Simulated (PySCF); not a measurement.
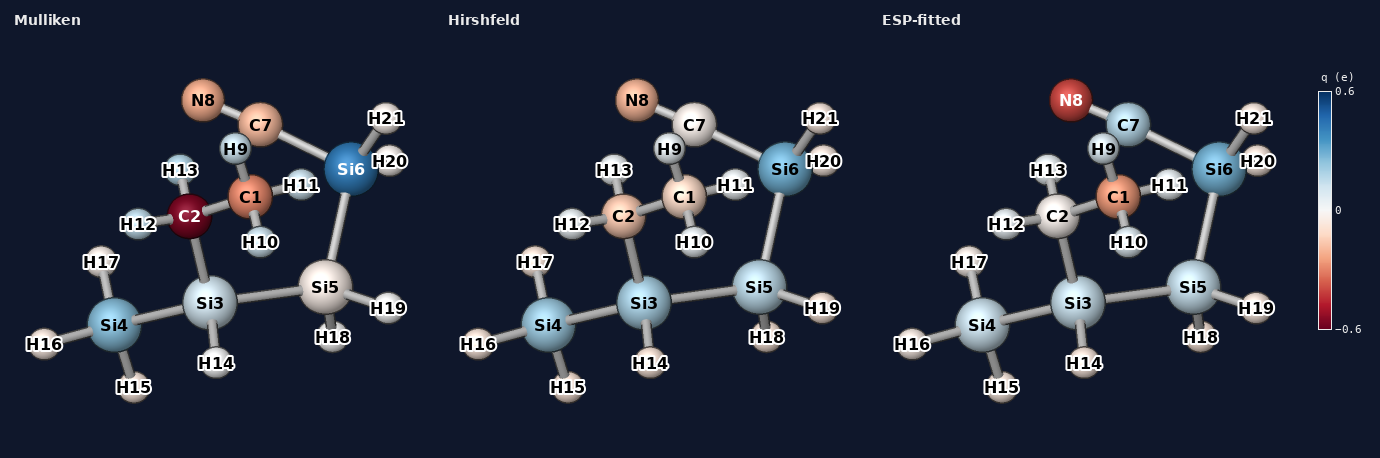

Atomic charges of one calculation by 3 schemes, on one colour scale. Computed geometry: GFN2-xTB optimisation. No frequency run is at hand to confirm it as a minimum. Level of theory: PBE0/pcSseg-1 (PySCF 2.14.0).

Which scheme gives the most polar picture (largest mean size of the charges)?

Answer. The Mulliken charges are the largest in size here, and the Hirshfeld charges the smallest.

On which atom do the schemes disagree most?

Answer. On C2 (from −0.56 to −0.03 e).

List the charges (e), one line for each set of equivalent atoms.

```tsv
atom	Mulliken	Hirshfeld	ESP-fitted
C1	−0.29	−0.12	−0.26
C2	−0.56	−0.15	−0.03
Si3	0.11	0.19	0.13
Si4	0.25	0.22	0.13
Si5	−0.04	0.15	0.14
Si6	0.42	0.29	0.28
C7	−0.19	−0.03	0.17
N8	−0.22	−0.20	−0.40
H9	0.13	0.05	0.09
H10	0.12	0.04	0.07
H11	0.13	0.03	0.04
H12	0.15	0.04	0.05
H13	0.17	0.03	0.04
H14	0.01	−0.07	−0.06
H15	−0.06	−0.08	−0.06
H16	−0.05	−0.07	−0.04
H17	−0.03	−0.07	−0.04
H18	0.00	−0.07	−0.07
H19	0.00	−0.07	−0.06
H20	−0.02	−0.06	−0.06
H21	−0.03	−0.06	−0.05
```

The geometry is semi-empirical. Around Si such bond lengths and angles can be off by a tenth of an ångström or more and by several degrees, and values that hang on the shape move with them.

The PBE0/pcSseg-1 NMR shielding run behind this (21 atoms in its input) took 72 s on one thread of Arm Neoverse V2, with a peak memory of 1 GiB. The host was shared with other jobs, which can slow a run.
